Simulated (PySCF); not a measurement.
# CH2BrCl (bromochloromethane): PBE/def2-SVPD

Aim: the vertical ionisation energy of CH2BrCl (bromochloromethane) at PBE/def2-SVPD, from 2 runs. 

The calculation is run with PySCF 2.14.0.

1 further run of the same task is left out (set aside as unsound or not needed).

## Step 1: The system as given

CH2BrCl: 5 atoms, total charge 0, spin state singlet. As SMILES, `ClCBr`. The coordinates come from a PBE0-D4/def2-TZVP relaxation.

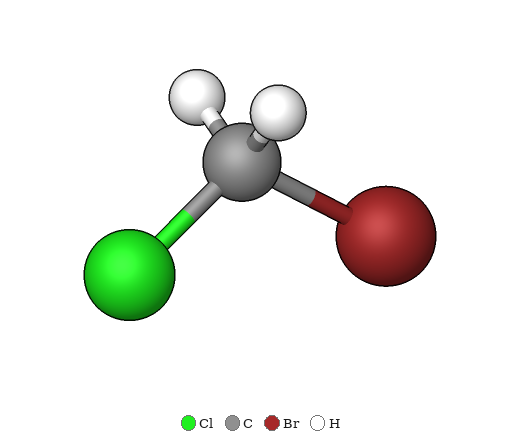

Viewed from a chosen angle; chlorine green, carbon grey, bromine red, hydrogen white.

## Step 2: The energy at PBE/def2-SVPD

Input file run.py:

```python
from pyscf import gto, dft

molecule = gto.Mole()
molecule.atom = '''
Cl    -3.052210     0.299692     0.980617
C      0.000907     0.093126    -0.299635
Br     2.480171    -1.137804     2.074900
H      0.601160     1.964540    -0.882162
H     -0.030047    -1.219554    -1.873720
'''
molecule.max_memory = 1860
molecule.basis = 'def2-svpd'
molecule.spin = 0
molecule.unit = 'bohr'
molecule.verbose = 3
molecule.build()

ks = dft.RKS(molecule)
ks.xc = 'pbe'
ks.grids.level = 5
ks.conv_tol = 1e-10
ks.kernel()
if not ks.converged:
    ks = ks.newton().run(ks.mo_coeff, ks.mo_occ)

e_final = ks.e_tot
print('Final energy', e_final)
```

Launch:

```console
$ OMP_NUM_THREADS=1 python run.py
```

Output:

```text
converged SCF energy = -3072.5560208833
Final energy -3072.5560208833003
```

It took 17 s on 1 thread of Arm Neoverse V2, shared host; peak memory 0.54 GiB.

## Step 3: The doublet cation

Input file start.xyz:

```xyz
5
CH2BrCl
Cl    -1.615160     0.158590     0.518920
C      0.000480     0.049280    -0.158560
Br     1.312450    -0.602100     1.097990
H      0.318120     1.039590    -0.466820
H     -0.015900    -0.645360    -0.991530
```

Input file input.py:

```python
from pyscf import gto, dft

mol = gto.M(
    atom='start.xyz',
    basis='def2-svpd',
    spin=1,
    charge=1,
    verbose=3,
    max_memory=1860,
)

mf = dft.UKS(mol)
mf.xc = 'pbe'
mf.conv_tol = 1e-10
mf.grids.level = 5
mf.kernel()
if not mf.converged:
    mf = mf.newton().run(mf.mo_coeff, mf.mo_occ)

etot = mf.e_tot
print(f'total energy: {etot:.8f} hartree')
```

Launch:

```console
$ OMP_NUM_THREADS=1 python input.py
```

Output:

```text
WARN: HOMO -0.289513943154298 >= LUMO -0.289513943154296

converged SCF energy = -3072.17559217853  <S^2> = 0.75098467  2S+1 = 2.0009844
total energy: -3072.17559218 hartree
```

Wall time 42 s (1 thread of Arm Neoverse V2, shared host); peak memory 0.56 GiB.

## Step 4: Summary of results

At PBE/def2-SVPD:

| quantity | value |
| --- | --- |
| singlet CH2BrCl: total energy | -3072.55602 Eh |
| singlet CH2BrCl: dipole moment | 1.49 D |
| singlet CH2BrCl: HOMO energy | -7.07 eV |
| singlet CH2BrCl: LUMO energy | -1.84 eV |
| singlet CH2BrCl: HOMO–LUMO gap | 5.23 eV |
| doublet cation: total energy | -3072.17559 Eh |
| doublet cation: HOMO energy (highest over α and β) | -13.73 eV |
| doublet cation: LUMO energy (lowest over α and β) | -13.61 eV |
| doublet cation: ⟨S²⟩ | 0.751 |
| vertical ionisation energy (to the doublet cation) | 10.352 eV |

**Reading.** The vertical ionisation energy comes to 10.35 eV (239 kcal/mol). −ε(HOMO) before ionisation, 7.07 eV, is 3.28 eV below this ionisation energy. Mulliken charges (singlet CH2BrCl) run from -0.30 on Cl1 to +0.12 on H4; in a basis this large or diffuse they mean little.
